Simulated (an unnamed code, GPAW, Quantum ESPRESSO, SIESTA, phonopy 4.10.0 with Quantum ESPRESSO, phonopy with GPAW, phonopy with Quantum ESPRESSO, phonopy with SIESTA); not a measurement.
**BaZrTe3 (Pm-3m): frozen phonons in the unit cell**

Aim: the zone-centre modes of BaZrTe3 (Pm-3m) from the forces on displaced atoms, in more than one program.

Method: DFT PBE, plane waves, GBRV ultrasoft pseudopotentials (first level), in Quantum ESPRESSO 7.5.

The structure was built from a prototype and need not be the compound's stable phase.

## (1) The starting structure

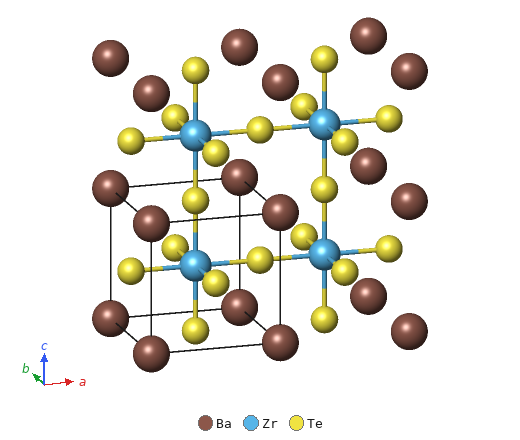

The starting structure, seen slightly off an axis (barium brown, zirconium blue, tellurium yellow). 2×1×2 cells are drawn. Some periodic images of atoms are drawn too.

## (2) A first look

A cheap run with smearing and empty bands tells whether the crystal has a gap, which sets the smearing width and the k meshes later on.

This step: DFT PBE, scalar-relativistic, plane waves, PAW; PAW set soft_1 (unnamed code).

input.yaml reads:

```yaml
crystal:
  lattice:
    - [5.6842, 0.0, 0.0]
    - [0.0, 5.6842, 0.0]
    - [0.0, 0.0, 5.6842]
  atoms:
    - { symbol: Ba, position: [0.0, 0.0, 0.0] }
    - { symbol: Zr, position: [0.5, 0.5, 0.5] }
    - { symbol: Te, position: [0.5, 0.5, 0.0] }
    - { symbol: Te, position: [0.5, 0.0, 0.5] }
    - { symbol: Te, position: [0.0, 0.5, 0.5] }
kpoints:
  mp_grid: { grid: [4, 4, 4] }
hamiltonian:
  xc: pbe
  pseudopotentials: { kind: paw, paw: { folder: soft_1 } }
scf:
  occupations: { method: gaussian, width: 0.1 }
output:
  forces: true
  stress: true
  eigenvalues: true
```

Run with:

```sh
$ dft run input.yaml --threads 4 --pin off --max-ram 9216MiB --backend cpu --events-out ev --progress --plain --runs-dir out
```

Numbers of over 12 decimals in the logs are rounded to 6 here.

What it wrote:

```text
Engine: dft, aarch64-unknown-linux-gnu
Pseudopotentials: kind: paw
Pseudopotential: Ba, paw, valence charge 10, recommended cutoff 420 eV (normal), soft_1/Ba.paw
Pseudopotential: Zr, paw, valence charge 12, recommended cutoff 420 eV (normal), soft_1/Zr.paw
Pseudopotential: Te, paw, valence charge 16, recommended cutoff 420 eV (normal), soft_1/Te.paw
Functional definition: PBE
  parameter kappa = 0.804
  parameter beta = 0.066725
  exchange = pbe_x(kappa = kappa, mu = beta*pi^2/3)
  correlation = pbe_c(beta = beta)
Crystal: 5 atoms, lattice volume = 183.657 Å³
Basis set: ecut = 420 eV, 3695 PW (Γ), exchange–correlation on 80×80×80 points (8 copies of the dense FFT grid, shifted against one another)
Bands: 42, of which v1, the nominal top of the filled ones, is band 35 counted from 1 (34 counted from 0)
Symmetry: 48 space group operations
Space group: Pm-3m (ITA 221), of the structure as read, at distance tolerance 5.7e-5 Å
[...]
--- Forces (eV/Å), atoms counted from 1 ---
  atom   1  Ba    -0.00000000     0.00000000     0.00000000
  atom   2  Zr     0.00000000     0.00000000     0.00000000
  atom   3  Te     0.00000000    -0.00000000     0.00000000
  atom   4  Te     0.00000000    -0.00000000     0.00000000
  atom   5  Te     0.00000000     0.00000000     0.00000000
  max |Σ_I F_I| component: 1.10e-28 eV/Å
--- Stress (GPa, compression-positive) ---
       -0.449479      -0.000000       0.000000
       -0.000000      -0.449479       0.000000
        0.000000      -0.000000      -0.449479
  P = ⅓ Tr σ = -0.4495 GPa (-4.495 kbar)
--- Band table (eV; the first three rows and the last of 10) ---
  k-point 0: bands = [... 31 lower, 7.1883, 8.0933, 8.0933, 8.0933, 8.2529, 8.2529, 8.2529, 9.6539, ... 3 higher]
  k-point 1: bands = [... 31 lower, 6.7474, 6.7775, 7.7657, 7.7657, 8.3114, 9.4248, 9.4248, 9.9208, ... 3 higher]
  k-point 2: bands = [... 31 lower, 5.9581, 6.4752, 7.6568, 7.6568, 8.3754, 9.9948, 10.2045, 10.2045, ... 3 higher]
  k-point 9: bands = [... 31 lower, 5.1245, 8.5158, 8.5158, 8.5158, 10.2095, 10.3015, 10.3015, 10.3015, ... 3 higher]
[key lines of the parts left out:]
SCF converged after 9 iterations
Free energy (F): -31079.158887 eV
Fermi energy:    8.376084 eV
```

Elapsed: 1.6 s, on 4 threads of Arm Neoverse V2, shared host; peak memory 0.53 GiB.

Worked out from the results:

| Property | Result |
| --- | --- |
| pressure | -0.4495 GPa |
| volume per atom | 36.73 Å³ |
| gap on the k-mesh | 0 eV |

No gap opens on this mesh, so smearing is kept; the start stands at -0.45 GPa.

## (3) The level's own cell, Quantum ESPRESSO PBE

A level has its own equilibrium cell, which is sought here; levels that aren't relaxed below take the first one's cell. Plane waves with GBRV ultrasoft potentials: the basis doesn't move with the atoms and converges with the cutoff.

This step: DFT PBE, plane waves, GBRV ultrasoft pseudopotentials (Quantum ESPRESSO 7.5).

relax.py reads:

```python
import os
import numpy as np
from ase.io import read, write
from ase.calculators.espresso import Espresso, EspressoProfile
from ase.constraints import FixSymmetry
from ase.optimize import BFGS
from ase.filters import FrechetCellFilter

def calculator(label):
    return Espresso(profile=EspressoProfile(command='mpirun -n 4 pw.x -nk 4', pseudo_dir=os.path.abspath('pseudo')), directory=label,
                    pseudopotentials={'Ba': 'Ba.upf', 'Zr': 'Zr.upf', 'Te': 'Te.upf'}, kpts=(6, 6, 6),
                    input_data=dict(ecutwfc=54.0, ecutrho=324.0, occupations='smearing', smearing='fd', degauss=0.00735, conv_thr=1e-10,
                                    mixing_beta=0.7, electron_maxstep=200, tprnfor=True, tstress=True, disk_io='none'))

atoms = read('POSCAR')
atoms.set_constraint(FixSymmetry(atoms, symprec=1e-3))
atoms.calc = calculator('relax')
opt = BFGS(FrechetCellFilter(atoms), trajectory='relax.traj')
if not opt.run(fmax=0.002, steps=80):
    raise RuntimeError('relaxation not converged')
print('cell', atoms.cell.cellpar().round(4), 'volume per atom', round(atoms.get_volume() / len(atoms), 4))
```

POSCAR reads:

```
Ba Zr Te
 1.0000000000000000
     5.6841999999999997    0.0000000000000000    0.0000000000000000
     0.0000000000000000    5.6841999999999997    0.0000000000000000
     0.0000000000000000    0.0000000000000000    5.6841999999999997
 Ba  Zr  Te 
   1   1   3
Direct
  0.0000000000000000  0.0000000000000000  0.0000000000000000
  0.4999999999999999  0.4999999999999999  0.4999999999999999
  0.4999999999999999  0.4999999999999999  0.0000000000000000
  0.4999999999999999  0.0000000000000000  0.4999999999999999
  0.0000000000000000  0.4999999999999999  0.4999999999999999
```

Run with:

```sh
$ python relax.py
```

What it wrote:

```text
[clock times left out]
Step          Energy          fmax
BFGS:    0    -3392.267356        0.054567
BFGS:    1    -3392.267474        0.049823
BFGS:    2    -3392.268053        0.000000
cell [ 5.674  5.674  5.674 90.    90.    90.   ] volume per atom 36.5344
```

Relaxation path:

| step | energy less that of the first step (eV) | volume (Å³) |
| --- | --- | --- |
| 1 | 0.0000 | 183.66 |
| 2 | -0.0001 | 183.57 |
| 3 | -0.0007 | 182.67 |

| conventional cell, symmetrised | before | after | change |
| --- | --- | --- | --- |
| a (Å) | 5.684 | 5.674 | -0.2 % |
| b (Å) | 5.684 | 5.674 | -0.2 % |
| c (Å) | 5.684 | 5.674 | -0.2 % |
| volume (Å³/atom) | 36.73 | 36.53 | -0.5 % |

The relaxed structure:

```
Ba Zr Te
1.0
     5.67402    0.00000    0.00000
     0.00000    5.67402    0.00000
     0.00000    0.00000    5.67402
Ba Zr Te
1 1 3
Cartesian
  0.0000 0.0000 0.0000
  2.8370 2.8370 2.8370
  2.8370 2.8370 0.0000
  2.8370 0.0000 2.8370
  0.0000 2.8370 2.8370
```

Numbers from this step:

* volume per atom: 36.53 Å³

The cutoff is raised for this step, since the stress converges more slowly than the forces and a low one would shrink the cell.

## (4) Forces on displaced atoms, Quantum ESPRESSO PBE (own cell)

At the zone centre all cells move alike, so single atoms of the unit cell are moved, by 0.02 Å along the few directions that symmetry leaves unlike.

forces.py reads:

```python
import os
import numpy as np
from ase.io import read, write
from ase.calculators.espresso import Espresso, EspressoProfile
from glob import glob

def calculator(label):
    return Espresso(profile=EspressoProfile(command='mpirun -n 4 pw.x -nk 4', pseudo_dir=os.path.abspath('pseudo')), directory=label,
                    pseudopotentials={'Ba': 'Ba.upf', 'Zr': 'Zr.upf', 'Te': 'Te.upf'}, kpts=(6, 6, 6),
                    input_data=dict(ecutwfc=40.0, ecutrho=240.0, occupations='smearing', smearing='fd', degauss=0.00735, conv_thr=1e-10,
                                    mixing_beta=0.7, electron_maxstep=200, tprnfor=True, tstress=False, disk_io='none'))

forces = []
for name in sorted(glob('POSCAR-*')):
    atoms = read(name, format='vasp')
    atoms.calc = calculator(name.replace('POSCAR', 'disp'))
    forces.append(atoms.get_forces())
    print(name, 'energy', round(atoms.get_potential_energy(), 6), 'eV  largest force', round(float(abs(forces[-1]).max()), 5), 'eV/A', flush=True)
np.save('forces.npy', np.array(forces))
```

POSCAR reads:

```
Ba Zr Te
 1.0000000000000000
     5.6740173999999994    0.0000000000000000    0.0000000000000000
     0.0000000000000000    5.6740173999999994    0.0000000000000000
     0.0000000000000000    0.0000000000000000    5.6740173999999994
 Ba  Zr  Te 
   1   1   3
Direct
  0.0000000000000000  0.0000000000000000  0.0000000000000000
  0.5000000000000000  0.5000000000000000  0.5000000000000000
  0.5000000000000000  0.5000000000000000  0.0000000000000000
  0.5000000000000000  0.0000000000000000  0.5000000000000000
  0.0000000000000000  0.5000000000000000  0.5000000000000000
```

displace.py reads:

```python
import phonopy
from phonopy.interface.calculator import read_crystal_structure, write_supercells_with_displacements

cell, info = read_crystal_structure('POSCAR', interface_mode='vasp')
ph = phonopy.Phonopy(cell, supercell_matrix=[1, 1, 1], primitive_matrix='P')
ph.generate_displacements(distance=0.02)
write_supercells_with_displacements('vasp', ph.supercell, ph.supercells_with_displacements)
ph.save('phonopy_disp.yaml')
print(len(ph.supercells_with_displacements), 'displaced supercells of', len(ph.supercell), 'atoms')
```

Run with:

```sh
$ python displace.py
$ python forces.py
```

What it wrote:

```text
POSCAR-001 energy -3392.263788 eV  largest force 0.00825 eV/A
POSCAR-002 energy -3392.262847 eV  largest force 0.12345 eV/A
POSCAR-003 energy -3392.262689 eV  largest force 0.13807 eV/A
```

The largest force components lie between 0.0083 and 0.14 eV/Å. The forces are taken at 40 Ry, well under the cutoff of the relaxation, so they carry a larger basis error.

## (5) Force constants by phonopy, Quantum ESPRESSO PBE (own cell)

Forces over shifts give the constants, symmetry fills in the rest, and the drift of the forces is removed so that the acoustic modes vanish at Γ.

phonons.py reads:

```python
import numpy as np
import phonopy

ph = phonopy.load('phonopy_disp.yaml', produce_fc=False, is_nac=False)
f = np.load('forces.npy')
ph.forces = f - f.mean(axis=1, keepdims=True)
ph.produce_force_constants()
ph.symmetrize_force_constants()
ph.run_qpoints([[0, 0, 0]])
print('THz', np.round(ph.qpoints.frequencies[0], 3))
ph.set_irreps([0, 0, 0], degeneracy_tolerance=0.05)
ph.show_irreps()
```

Run with:

```sh
$ python phonons.py
```

What it wrote:

```text
THz [-0.976 -0.976 -0.976 -0.    -0.     0.     0.033  0.033  0.033  1.156
  1.156  1.156  5.529  5.529  5.529]

-------------------------------
  Irreducible representations
-------------------------------
q-point: [0. 0. 0.]
Point group: m-3m
Point group at q-point: m-3m

Original rotation matrices:

     1         2         3         4         5         6
 --------  --------  --------  --------  --------  --------
  1  0  0  -1  0  0   0 -1  0   0  1  0  -1  0  0   1  0  0
  0  1  0   0 -1  0   1  0  0  -1  0  0   0 -1  0   0  1  0
  0  0  1   0  0 -1   0  0  1   0  0 -1   0  0  1   0  0 -1

     7         8         9        10        11        12
 --------  --------  --------  --------  --------  --------
  0  1  0   0 -1  0   1  0  0  -1  0  0   0 -1  0   0  1  0
 -1  0  0   1  0  0   0 -1  0   0  1  0  -1  0  0   1  0  0
  0  0  1   0  0 -1   0  0 -1   0  0  1   0  0 -1   0  0  1

    13        14        15        16        17        18
 --------  --------  --------  --------  --------  --------
 -1  0  0   1  0  0   0  1  0   0 -1  0   0  0  1   0  0 -1
  0  1  0   0 -1  0   1  0  0  -1  0  0   1  0  0  -1  0  0
  0  0 -1   0  0  1   0  0 -1   0  0  1   0  1  0   0 -1  0

    19        20        21        22        23        24
 --------  --------  --------  --------  --------  --------
  0  0  1   0  0 -1   0  0  1   0  0 -1   0  0  1   0  0 -1
  0 -1  0   0  1  0  -1  0  0   1  0  0   0  1  0   0 -1  0
  1  0  0  -1  0  0   0 -1  0   0  1  0  -1  0  0   1  0  0

    25        26        27        28        29        30
 --------  --------  --------  --------  --------  --------
  0  0 -1   0  0  1   0  0 -1   0  0  1   0  0 -1   0  0  1
  1  0  0  -1  0  0   0 -1  0   0  1  0  -1  0  0   1  0  0
  0 -1  0   0  1  0  -1  0  0   1  0  0   0  1  0   0 -1  0

    31        32        33        34        35        36
 --------  --------  --------  --------  --------  --------
  0  0 -1   0  0  1   0  1  0   0 -1  0   1  0  0  -1  0  0
[...]
37        38        39        40        41        42
 --------  --------  --------  --------  --------  --------
[...]
43        44        45        46        47        48
 --------  --------  --------  --------  --------  --------
[...]
Transformation matrix:

 1.000  0.000  0.000
 0.000  1.000  0.000
 0.000  0.000  1.000

Rotation matrices after transformation matrix:

     E         i        C4        S4       C4^2       sgh
 --------  --------  --------  --------  --------  --------
[...]
C4        S4       C4^2       sgh       C2        sgd
 --------  --------  --------  --------  --------  --------
[...]
C4^2       sgh       C2        sgd       C3        S6
 --------  --------  --------  --------  --------  --------
[...]
C2        sgd       C3        S6        C4        S4
 --------  --------  --------  --------  --------  --------
[...]
C3        S6        C2        sgd       C3        S6
 --------  --------  --------  --------  --------  --------
[...]
C4        S4        C3        S6        C4        S4
 --------  --------  --------  --------  --------  --------
[...]
0  1  0   0 -1  0   0  0  1   0  0 -1   0  0  1   0  0 -1
  1  0  0  -1  0  0   1  0  0  -1  0  0   0 -1  0   0  1  0

    C3        S6        C2        sgd       C3        S6
 --------  --------  --------  --------  --------  --------
  0 -1  0   0  1  0  -1  0  0   1  0  0   0 -1  0   0  1  0
  0  0  1   0  0 -1   0  0  1   0  0 -1   0  0 -1   0  0  1
 -1  0  0   1  0  0   0  1  0   0 -1  0   1  0  0  -1  0  0

    C2        sgd       C3        S6        C4        S4
 --------  --------  --------  --------  --------  --------
 -1  0  0   1  0  0   0  1  0   0 -1  0   1  0  0  -1  0  0
  0  0 -1   0  0  1   0  0 -1   0  0  1   0  0 -1   0  0  1
  0 -1  0   0  1  0  -1  0  0   1  0  0   0  1  0   0 -1  0

Character table:

  1 (  -0.976): T1u
    ( 3,   0.0) ( 3, 180.0) ( 1,   0.0) ( 1, 180.0) ( 1, 180.0) ( 1,   0.0)
    ( 1,   0.0) ( 1, 180.0) ( 1, 180.0) ( 1,   0.0) ( 1, 180.0) ( 1,   0.0)
    ( 1, 180.0) ( 1,   0.0) ( 1, 180.0) ( 1,   0.0) ( 0,   0.0) ( 0,   0.0)
    ( 1, 180.0) ( 1,   0.0) ( 0,   0.0) ( 0,   0.0) ( 1,   0.0) ( 1, 180.0)
    ( 0,   0.0) ( 0,   0.0) ( 1, 180.0) ( 1,   0.0) ( 0,   0.0) ( 0,   0.0)
    ( 1,   0.0) ( 1, 180.0) ( 0,   0.0) ( 0,   0.0) ( 1,   0.0) ( 1, 180.0)
    ( 0,   0.0) ( 0,   0.0) ( 1, 180.0) ( 1,   0.0) ( 0,   0.0) ( 0,   0.0)
    ( 1, 180.0) ( 1,   0.0) ( 0,   0.0) ( 0,   0.0) ( 1,   0.0) ( 1, 180.0)

  4 (  -0.000): Not found. Try adjusting tolerance value in IRREPS.
    ( 6,   0.0) ( 6, 180.0) ( 0,   0.0) ( 0,   0.0) ( 2, 180.0) ( 2,   0.0)
    ( 0,   0.0) ( 0,   0.0) ( 2, 180.0) ( 2,   0.0) ( 0,   0.0) ( 0,   0.0)
    ( 2, 180.0) ( 2,   0.0) ( 0,   0.0) ( 0,   0.0) ( 0,   0.0) ( 0,   0.0)
    ( 0,   0.0) ( 0,   0.0) ( 0,   0.0) ( 0,   0.0) ( 0,   0.0) ( 0,   0.0)
    ( 0,   0.0) ( 0,   0.0) ( 0,   0.0) ( 0,   0.0) ( 0,   0.0) ( 0,   0.0)
    ( 0,   0.0) ( 0,   0.0) ( 0,   0.0) ( 0,   0.0) ( 0,   0.0) ( 0,   0.0)
    ( 0,   0.0) ( 0,   0.0) ( 0,   0.0) ( 0,   0.0) ( 0,   0.0) ( 0,   0.0)
    ( 0,   0.0) ( 0,   0.0) ( 0,   0.0) ( 0,   0.0) ( 0,   0.0) ( 0,   0.0)

 10 (   1.156): T1u
[...]
13 (   5.529): T1u
    ( 3,   0.0) ( 3, 180.0) ( 1,   0.0) ( 1, 180.0) ( 1, 180.0) ( 1,   0.0)
    ( 1,   0.0) ( 1, 180.0) ( 1, 180.0) ( 1,   0.0) ( 1, 180.0) ( 1,   0.0)
    ( 1, 180.0) ( 1,   0.0) ( 1, 180.0) ( 1,   0.0) ( 0,   0.0) ( 0,   0.0)
    ( 1, 180.0) ( 1,   0.0) ( 0,   0.0) ( 0,   0.0) ( 1,   0.0) ( 1, 180.0)
    ( 0,   0.0) ( 0,   0.0) ( 1, 180.0) ( 1,   0.0) ( 0,   0.0) ( 0,   0.0)
    ( 1,   0.0) ( 1, 180.0) ( 0,   0.0) ( 0,   0.0) ( 1,   0.0) ( 1, 180.0)
    ( 0,   0.0) ( 0,   0.0) ( 1, 180.0) ( 1,   0.0) ( 0,   0.0) ( 0,   0.0)
    ( 1, 180.0) ( 1,   0.0) ( 0,   0.0) ( 0,   0.0) ( 1,   0.0) ( 1, 180.0)
```

Numbers from this step:

| Property | Result |
| --- | --- |
| highest optical zone-centre mode (no LO-TO term) | 184.4 cm⁻¹ |
| lowest optical zone-centre mode | -32.54 cm⁻¹ |

No LO-TO term; unit eigenvectors of the mass-weighted matrix. Modes at Γ, with each element's share of the kinetic energy (negative means imaginary):

| mode | frequency (cm⁻¹) | Ba % | Zr % | Te % |
| --- | --- | --- | --- | --- |
| 1 | -32.5 | 78 | 5 | 18 |
| 2 | -32.5 | 78 | 5 | 18 |
| 3 | -32.5 | 78 | 5 | 18 |
| 4 | 0.0 | 22 | 15 | 63 |
| 5 | 0.0 | 22 | 15 | 63 |
| 6 | 0.0 | 22 | 15 | 63 |
| 7 | 1.1 | 0 | 0 | 100 |
| 8 | 1.1 | 0 | 0 | 100 |
| 9 | 1.1 | 0 | 0 | 100 |
| 10 | 38.6 | 0 | 45 | 55 |
| 11 | 38.6 | 0 | 45 | 55 |
| 12 | 38.6 | 0 | 45 | 55 |
| 13 | 184.4 | 0 | 36 | 64 |
| 14 | 184.4 | 0 | 36 | 64 |
| 15 | 184.4 | 0 | 36 | 64 |

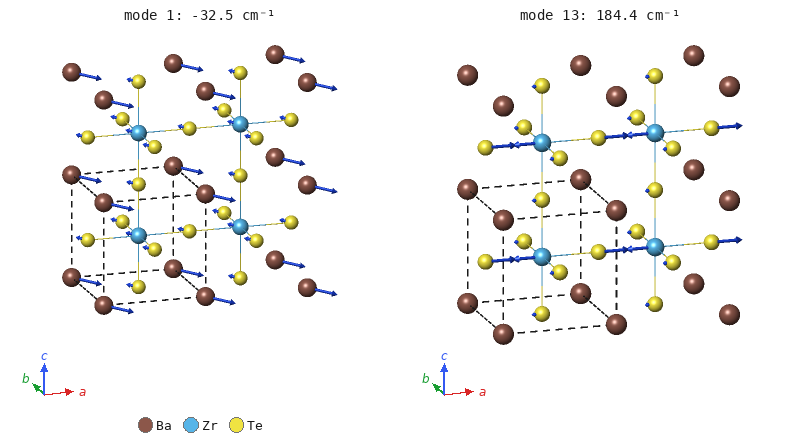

Displacement patterns of modes 1 and 13 at Γ; arrows are exaggerated. 2×1×2 cells are drawn. Some periodic images of atoms are drawn too.

The lowest optical mode at Γ is imaginary, 33i cm⁻¹.

## (6) Relaxing the cell, GPAW PBE

A level has its own equilibrium cell, which is sought here; levels that aren't relaxed below take the first one's cell. Plane waves don't move with the atoms and converge with the cutoff; the PAW setups add fixed atomic parts.

This step: DFT PBE, scalar-relativistic, plane waves, GPAW PAW setups (GPAW 26.7.0).

relax.py reads:

```python
import os
import numpy as np
from ase.io import read, write
from gpaw import GPAW, PW, FermiDirac
from ase.constraints import FixSymmetry
from ase.optimize import BFGS
from ase.filters import FrechetCellFilter

def calculator(label):
    return GPAW(mode=PW(650), xc='PBE', kpts={'size': (6, 6, 6), 'gamma': True}, occupations=FermiDirac(0.1),
                convergence={'forces': 1e-4, 'density': 1e-7}, maxiter=200, txt=label + '.txt')

atoms = read('POSCAR')
atoms.set_constraint(FixSymmetry(atoms, symprec=1e-3))
atoms.calc = calculator('relax')
opt = BFGS(FrechetCellFilter(atoms), trajectory='relax.traj')
if not opt.run(fmax=0.002, steps=80):
    raise RuntimeError('relaxation not converged')
print('cell', atoms.cell.cellpar().round(4), 'volume per atom', round(atoms.get_volume() / len(atoms), 4))
```

POSCAR is that of step 4.

Run with:

```sh
$ mpirun -n 4 gpaw python relax.py
```

What it wrote:

```text
[clock times left out]
Step          Energy          fmax
BFGS:    0      -24.353099        0.036472
BFGS:    1      -24.353153        0.033314
BFGS:    2      -24.353387        0.000134
cell [ 5.6672  5.6672  5.6672 90.     90.     90.    ] volume per atom 36.4028
cell [ 5.6672  5.6672  5.6672 90.     90.     90.    ] volume per atom 36.4028
cell [ 5.6672  5.6672  5.6672 90.     90.     90.    ] volume per atom 36.4028
cell [ 5.6672  5.6672  5.6672 90.     90.     90.    ] volume per atom 36.4028
```

Relaxation path:

| step | energy less that of the first step (eV) | volume (Å³) |
| --- | --- | --- |
| 1 | 0.0000 | 182.67 |
| 2 | -0.0001 | 182.61 |
| 3 | -0.0003 | 182.01 |

| conventional cell, symmetrised | before | after | change |
| --- | --- | --- | --- |
| a (Å) | 5.674 | 5.667 | -0.1 % |
| b (Å) | 5.674 | 5.667 | -0.1 % |
| c (Å) | 5.674 | 5.667 | -0.1 % |
| volume (Å³/atom) | 36.53 | 36.40 | -0.4 % |

The relaxed structure:

```
Ba Zr Te
1.0
     5.66719    0.00000    0.00000
     0.00000    5.66719    0.00000
     0.00000    0.00000    5.66719
Ba Zr Te
1 1 3
Direct
  0.00000 0.00000 0.00000
  0.50000 0.50000 0.50000
  0.50000 0.50000 0.00000
  0.50000 0.00000 0.50000
  0.00000 0.50000 0.50000
```

Numbers from this step:

| Quantity | Value |
| --- | --- |
| volume per atom | 36.40 Å³ |

Its volume is 0.4 % below that of the first level. The cutoff is raised for this step, since the stress converges more slowly than the forces and a low one would shrink the cell.

(Continued in part 2 of 2.)

[Host names and launcher messages were left out of these logs when they were recorded.]

[Logs are printed without paths, hosts, clocks, repeated set-up lines and the standing remarks that a program may print on its own settings, such as how far it seeks lower states.]

[Hosts, paths, dates, database ids (printed as entryN), source tags and the programs' standing remarks are cut or masked in the printed files.]
